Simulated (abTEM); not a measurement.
# Simulated microscope pictures of RbAu along [110]

RbAu (space group Pm3̄m, No. 221), a = 4.189 Å. Multislice simulation (abTEM) with 200 keV electrons focused to a probe of 25 mrad half-angle, through 24 Å of crystal along [110], averaged over 2 snapshots of vibrating atoms. The potential is that of free atoms plus the change by bonding from a density by PBE in GPAW (a 450 eV cutoff and 6 × 6 × 6 k-points). The annular bright-field detector collects from 12 to 25 mrad. Columns that are equal by symmetry are averaged.

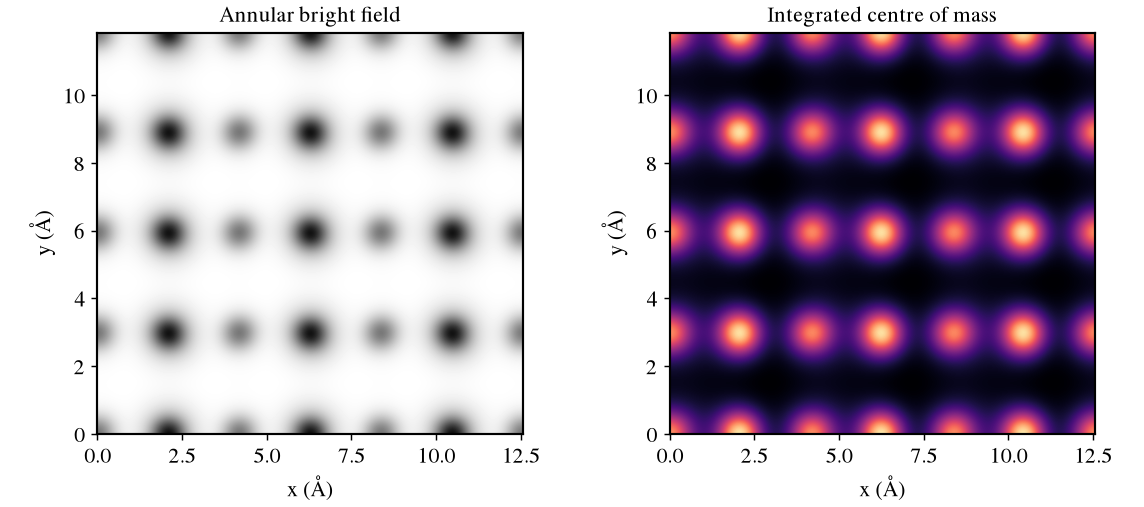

The right picture shows the integrated centre-of-mass signal, which is built from the deflection of the beam.

## Questions

1. The picture is made of Au and Rb columns. Which are the darkest spots in the annular bright field?
2. How far apart are neighbouring Au columns in a horizontal row?

## Answers

1. The Au columns, 37 % under the open gap; the others are 21 % under it at most.
2. 4.19 Å.

Whether RbAu takes this structure at room conditions isn't tested here.

Measured cost: 30 s on 1 thread of Arm Neoverse V2, shared host (abTEM, STEM image, RbAu).
